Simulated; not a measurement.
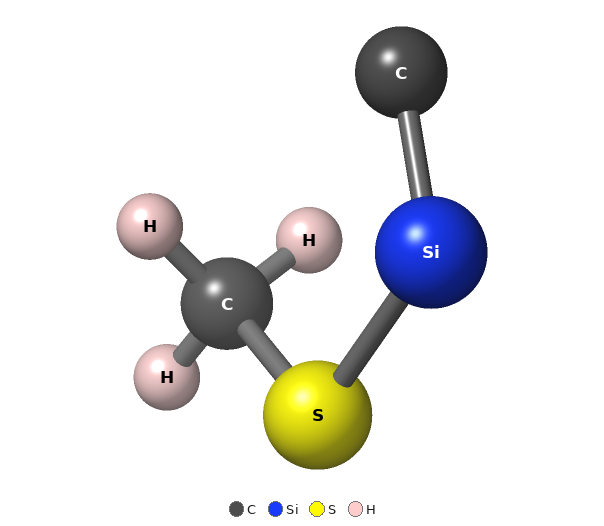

State: charge −1, singlet. The computed structure is the end point of a PBE0-D4/def2-TZVPD optimisation. No frequency run is at hand to confirm it as a minimum. Method: RKS PBE0-D4/def2-TZVPPD.

> Estimate the dispersion correction.

−18.0 kJ/mol.

> What is the HOMO energy (Kohn–Sham orbital)?

−0.71 eV.

Timing: the PBE0-D4/def2-TZVPPD run behind this (7 atoms in its input) took 5 s of wall time on 2 threads of Arm Neoverse V2. The host was shared with other jobs. The program was a development build.
